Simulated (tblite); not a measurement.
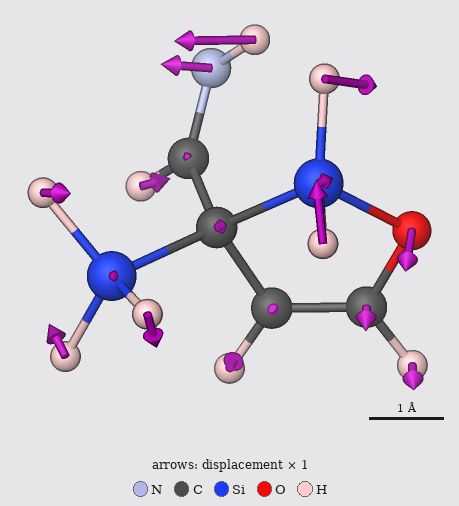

This is a relaxation of C₄H₉NOSi₂. The starting structure is drawn; purple arrows show the displacements, at their true length. The two geometries are superimposed by the best rigid fit.

Style: ball-and-stick. Shown at a tilt.

Method: GFN2-xTB geometry optimisation, gas phase (tblite 0.8.0). 

**Describe the change and its energy.**

An H atom moves most after the best rigid fit: 1.21 Å. Largest moves by element: H 1.21 Å, O 0.79 Å, N 0.75 Å, C 0.41 Å, Si 0.25 Å. Among the contacts that change: O–Si 1.768 → 1.646 Å, C–Si 1.853 → 1.924 Å, C–H 1.119 → 1.076 Å, C–C 1.284 → 1.323 Å. Bond angles that change, for instance: C–O–Si 104.0° → 112.5°, C–C–Si 114.3° → 106.3°, C–C–C 106.3° → 114.1°. Among other motions, torsion angles change about C–Si by about 40°, O–Si by about 35°, C–C by about 35°. Over 103 geometry steps the energy falls by 0.816 eV.

Cost: the GFN2-xTB geometry optimisation behind this (17 atoms in its input) needed 0.88 s (wall time) on one thread of Arm Neoverse V1, with a peak memory of 0.18 GiB. The host was shared with other jobs, which can slow a run.
